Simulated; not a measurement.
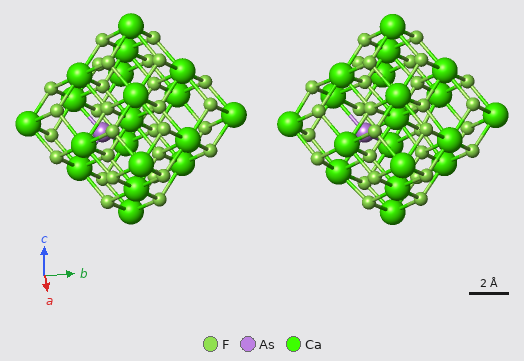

Two geometries of a defect cell of composition F$_{63}$AsCa$_{32}$ (cell charge −1), drawn at one scale. One is the start of a relaxation, the other its converged end. Style: ball-and-stick. Shown: the atoms within 5.8 Å of the atom that moves most (axes of the cell of the calculation (origin shifted)), from a free direction.

All numbers below come from DFT, PBEsol, PAW, plane waves. (plane-wave cutoff 420 eV; k-point mesh 1 × 1 × 1; mesh shifted by (0.25, 0.25, 0.25); collinear spin; atoms relaxed in a fixed cell; force threshold 0.03 eV/Å; at most 80 steps)

Question: Which geometry has the lower energy?

Answer: The right one is the relaxed one. The largest moves, 0.25 Å, are those of F and Ca atoms. By element the largest moves are Ca 0.25 Å, F 0.25 Å, As 0.03 Å. The cell doesn't change. Some distances before and after: As–Ca 2.334 → 2.589 Å, As–Ca 2.355 → 2.591 Å, Ca–F 2.323 → 2.541 Å, Ca–F 2.338 → 2.551 Å. Among the angles between lasting bonds that change: Ca–F–Ca 108.8° → 119.4°, Ca–F–Ca 110.1° → 119.5°, Ca–F–Ca 108.4° → 114.6°. After 5 geometry steps the energy has fallen by 2.763 eV per cell of the calculation. The largest force component goes from 2.1 to 0.015 eV/Å. Cost: 8.3 s on 1 × NVIDIA GB200 with 8 threads of Arm Neoverse-V2, peak memory 2.1 GiB.

Limits of the set-up: the cell is charged, on a uniform background, and energies carry no finite-size correction.
